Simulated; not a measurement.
# One crystal, many levels of theory: ZrSeS (1T monolayer), part 2 of 2

Wanted: a ladder of band gaps for ZrSeS (1T monolayer), from density functionals to G0W0.

Density functionals, hybrids and G0W0, plane waves, PAW. Known limits of the many-body steps: finite bands, screening cutoff and k mesh; no spin-orbit coupling in G0W0.

So far. Step 4 (HSE06 on the 6×6×1 mesh): Over mesh and listed points the gap is 1.229 eV, from k = Γ to k = (0.500, 0.000, 0.000). The least direct gap found is 2.004 eV, at k = Γ. HSE06 against PBEsol: 1.229 − 0.481 = +0.748 eV, with the same mesh, files and cutoff, and both edges at the same k points. Step 5 (G0W0@PBEsol, 6×6×1 mesh, 501 empty bands, screening to …): Over 6 of 7 irreducible mesh points the G0W0 gap is 1.355 eV, from k = Γ to k = (0.000, -0.500, 0.000).

In doubt: masses and optical values from hybrid runs of this build are listed as unsure, which bears on the screening that GW takes from such a start.

### 6. G0W0@HSE06, 6×6×1 mesh, 232 empty bands, screening to 45 eV, PAW set soft_1 files

This step: G0W0 on HSE06, plane waves, PAW; PAW set soft_1.

input.yaml reads:

```yaml
crystal:
  lattice:
    - [3.6593573383, 0.0, 0.0]
    - [-1.8296786691, 3.1690964165, 0.0]
    - [0.0, 0.0, 29.3]
  atoms:
    - { symbol: Zr, position: [0.0, 0.0, 0.5040605163] }
    - { symbol: S, position: [0.3333333333, 0.6666666667, 0.5518313678] }
    - { symbol: Se, position: [0.6666666667, 0.3333333333, 0.4481686322] }
  periodic: [true, true, false]
kpoints:
  mp_grid: { grid: [6, 6, 1] }
hamiltonian:
  xc: hse06
  pseudopotentials: { kind: paw, paw: { folder: soft_1 } }
scf:
  occupations: { method: fixed }
gw:
  n_empty_bands: 232
  ecut_chi: 45
  qp_bands: [v2, c2]
  qp_kpoints: band_edges
  screening: { model: contour_deformation }
```

On the command line:

```sh
$ dft run input.yaml --threads 4 --pin off --max-ram 17510MiB --backend cpu --events-out ev --progress --plain --runs-dir out
```

Numbers of over 12 decimals in the logs are rounded to 6 here.

The log of the run:

```text
[...]
Crystal: 3 atoms, lattice volume = 339.788 Å³
Basis set: ecut = 420 eV, 6577 PW (Γ)
Bands: 21, of which v1, the nominal top of the filled ones, is band 17 counted from 1 (16 counted from 0)
Symmetry: 6 space group operations
[...]
k-points: 7 of 36 (time reversal used)
[...]
1    18     -4.3054    -9.9296    -4.0000   -14.5955  0.7493    -3.6240    -3.6394  root
     1    19     -3.3965   -10.5977    -4.3357   -15.6160  0.7341    -2.6945    -2.7139  root
[...]
6    16     -8.6363   -17.6220     2.2517   -15.4434  0.7173    -8.5633    -8.5631  root
     6    17     -8.6114   -17.5853     2.4993   -15.1104  0.7214    -8.5870    -8.5869  root
     6    18     -3.3177    -9.6371    -4.7059   -14.9668  0.7352    -2.6771    -2.6939  root
     6    19     -2.8315   -10.3662    -4.5295   -15.5564  0.7221    -2.1549    -2.1707  root
[key lines of the parts left out:]
Free energy (F): -10563.980364 eV
Fermi energy:    -6.253329 eV
```

Run time: 5.6 min. Hardware: 4 threads of Arm Neoverse V1, shared host; peak memory 4.8 GiB; 21 min of CPU time.

Numbers from this step:

- bands summed: 249
- plane waves in the screening matrix: 201
- G0W0 gap over the corrected points: 1.757 eV
- k of the valence top: 0, 0, 0
- k of the conduction bottom: 0, -0.5, 0
- starting gap on the mesh: 1.229 eV
- Z at the valence top: 0.7581
- Z at the conduction bottom: 0.7555
- least direct G0W0 gap over the corrected points: 2.588 eV

Over 6 of 7 irreducible mesh points the G0W0 gap is 1.757 eV, from k = Γ to k = (0.000, -0.500, 0.000). The HSE06 gap of this run on the mesh is 1.229 eV. The two states that bound the G0W0 gap lie that far apart at the start, so the correction of the gap is 1.757 − 1.229 = +0.528 eV. G0W0@HSE06 against G0W0@PBEsol with 518 bands: 1.757 − 1.355 = +0.402 eV. The runs also differ in empty bands (501 and 232) and screening cutoff (eV) (75.0 and 45), so how much of this comes from the start alone is not known.

### 7. All levels together

Each gap is the least one over the points named; times are wall times on shared hosts, not benchmarks. A G0W0 time includes the run's own self-consistent start. Runs with listed points see these and the mesh alone, so an edge that moves elsewhere is missed. Rows marked * are further runs, not shown as steps, whose inputs differ from the G0W0 step on the same start in the columns given; solver thresholds can differ too. Symmetry makes (0.500, 0.000, 0.000) and (0.000, -0.500, 0.000) one point.

| level | mesh | files, cutoff | bands summed, screening | points | gap (eV) | valence top | conduction bottom | least direct gap (eV) | time |
| --- | --- | --- | --- | --- | --- | --- | --- | --- | --- |
| PBEsol | 6×6×1 | soft_1 PAW, 420 eV | - | mesh and path | 0.481 | Γ | (0.500, 0.000, 0.000) | 1.165 | 6.8 s |
| PBEsol+SOC | 6×6×1 | soft_1 PAW, 420 eV | - | mesh and listed points | 0.366 | Γ | (0.500, 0.000, 0.000) | 1.047 | 17 s |
| HSE06 | 6×6×1 | soft_1 PAW, 420 eV | - | mesh and listed points | 1.229 | Γ | (0.500, 0.000, 0.000) | 2.004 | 91 s |
| G0W0@PBEsol* | 6×6×1 | soft_1 PAW, 420 eV | 219, 41 eV | 6 of 7 irreducible mesh points | 1.267 | Γ | (0.000, -0.500, 0.000) | 2.088 | 72 s |
| G0W0@PBEsol | 6×6×1 | soft_1 PAW, 420 eV | 518, 75 eV | 6 of 7 irreducible mesh points | 1.355 | Γ | (0.000, -0.500, 0.000) | 2.164 | 7.5 min |
| G0W0@HSE06 | 6×6×1 | soft_1 PAW, 420 eV | 249, 45 eV | 6 of 7 irreducible mesh points | 1.757 | Γ | (0.000, -0.500, 0.000) | 2.588 | 5.6 min |

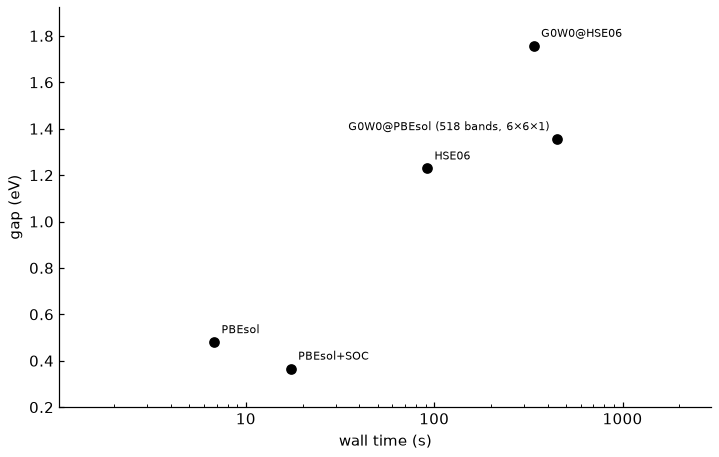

Gap against wall time for the runs shown as steps.

### 8. Results

- PBEsol, over mesh and path: 0.481 eV
- PBEsol+SOC, over mesh and listed points: 0.366 eV
- HSE06, over mesh and listed points: 1.229 eV
- G0W0@PBEsol (518 bands, 6×6×1), over 6 of 7 irreducible mesh points: 1.355 eV
- G0W0@HSE06, over 6 of 7 irreducible mesh points: 1.757 eV
- known limits: finite bands, screening cutoff and k mesh; no spin-orbit coupling in G0W0

The rows run from 0.366 eV (PBEsol+SOC) to 1.757 eV (G0W0@HSE06). They differ in bands and screening cutoff of G0W0 and the points over which the gap was sought as well as in level, so only pairs that share these are like for like. PBEsol+SOC against PBEsol: 0.366 − 0.481 = −0.115 eV, with the same mesh, set of files (read in its fully relativistic form for the spin-orbit run) and cutoff, and both edges at the same k points. The spin-orbit run sees mesh and listed points alone, so its gap is an upper bound: the coupling can move an edge off these points, the more so as this crystal has no centre of inversion, and the change over the zone, its sign included where it is small, is not known. HSE06 against PBEsol: 1.229 − 0.481 = +0.748 eV, with the same mesh, files and cutoff, and both edges at the same k points. G0W0@PBEsol (518 bands, 6×6×1) moves the gap of its own start on the mesh by 1.355 − 0.480 = +0.875 eV, between the same two levels. Both edges that PBEsol shows over mesh and path lie at k points where levels were corrected. Levels at other points were not corrected, so a lower G0W0 gap elsewhere in the zone is not ruled out. G0W0@HSE06 moves the gap of its own start on the mesh by 1.757 − 1.229 = +0.528 eV, between the same two levels. Both edges that HSE06 shows over mesh and listed points lie at k points where levels were corrected. Levels at other points were not corrected, so a lower G0W0 gap elsewhere in the zone is not ruled out. What spin-orbit coupling does to the G0W0 levels was not computed, so no sum with the G0W0 gap is formed. For G0W0@PBEsol: from 219 bands and 41 eV to 518 bands and 75 eV the gap moves by 1.355 − 1.267 = +0.088 eV; bands and screening cutoff rise together, so their parts are not told apart. Two runs can't test a law of convergence, so the limit is not known. The other G0W0 rows are shown at one basis each (249 bands), so their distance from the limit is not known here. The G0W0 runs are scalar-relativistic. No pair of G0W0 runs that differ in the mesh alone is shown (6×6×1 is a supercell whose nearest images lie 22 Å apart), so the error from the mesh is not known here. G0W0 is shown with one set of atomic data (soft_1 PAW), so the error from the files is not known here.

[Paths, hosts, dates, memory and timing lines, banners, echoed tables and standing remarks are left out of the program output.]

[Logs are printed without paths, hosts, clocks, repeated set-up lines and the standing remarks that a program may print on its own settings, such as how far it seeks lower states.]

[Runs of the session that timed out or met a known fault of the program may be left out.]

[Cells called generated may have been cut or substituted from an entry of the Crystallography Open Database or the Materials Project.]

[Hosts, paths, dates, database ids (printed as entryN), source tags and the programs' standing remarks are cut or masked in the printed files.]
